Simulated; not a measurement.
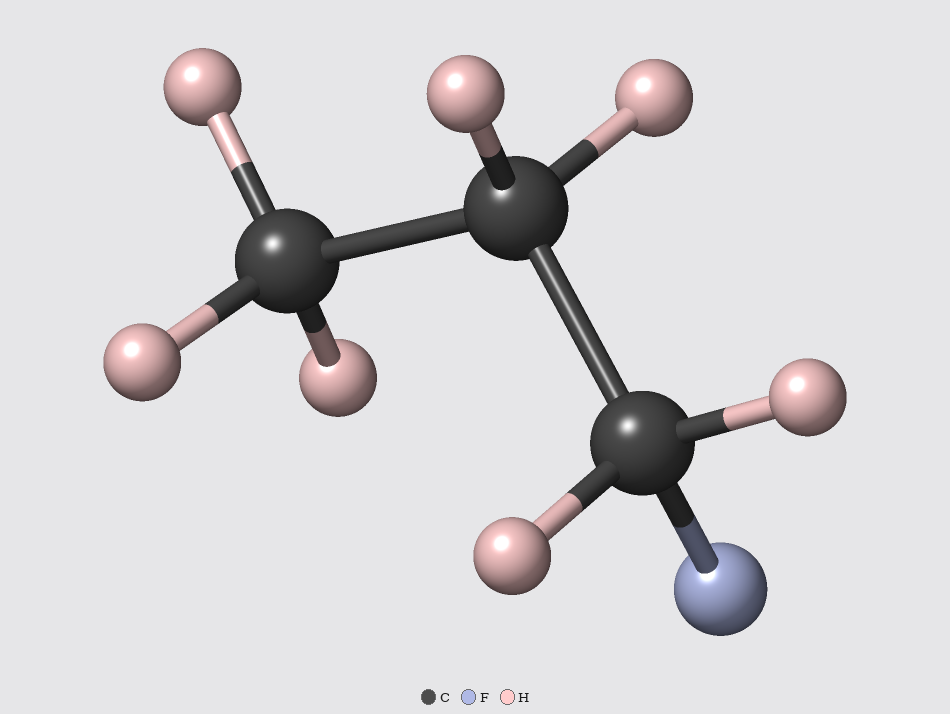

The picture comes from a calculation with the program.

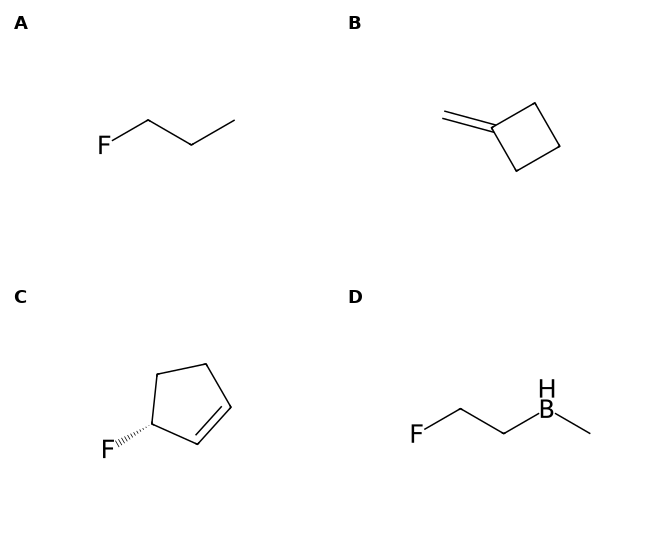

Question: Which structural formula matches the 3D model?

Answer: A, `CCCF`.

Run times: 4 timed runs behind this (inputs of 11 to 13 atoms) took 4.4 to 22 s of wall time each, on 4 threads of various AMD EPYC and Intel Xeon processors. The hosts were shared, and the program was a development build.
